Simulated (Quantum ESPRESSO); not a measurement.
# The band structure of HfS₂

A single layer of HfS₂ with a hexagonal cell, 2.9 Å from its lowest to its highest nuclei, a = 3.654 Å in the plane. These bands were taken from a PBE calculation by Quantum ESPRESSO (a plane-wave cutoff of 680 eV). Dots are the computed points. Zero is the top of the valence band.

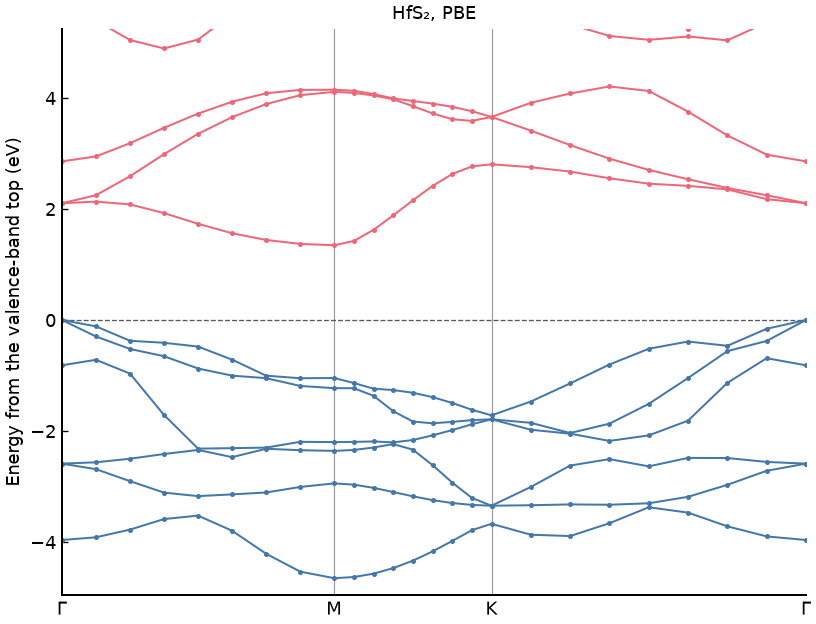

**Where on the path does the valence band peak?** At Γ.

**Where does the lowest empty state lie?** At M.

**Is the gap on this path direct, and how large is it?** Indirect, 1.35 eV; the smallest vertical gap is 2.10 eV.

PBE as a rule gives too small a gap, so the measured one is probably larger. Spin–orbit coupling is left out.

Measured cost of this study's runs, whether or not they are used above (Quantum ESPRESSO's pw.x, PBE, HfS2, 3 atoms, cutoff 50 Ry), all on 16 MPI ranks of Intel Xeon 6975P-C (Granite Rapids), shared host:

| run | k-mesh | wall time |
| --- | --- | --- |
| SCF | 9×9×1 | 4.8 s |
| bands at fixed density | – | 4.4 s |

Each time is that of one step. Some steps read the files of earlier runs, which need not all be listed here.

[This study's Quantum ESPRESSO runs used version 7.5.]
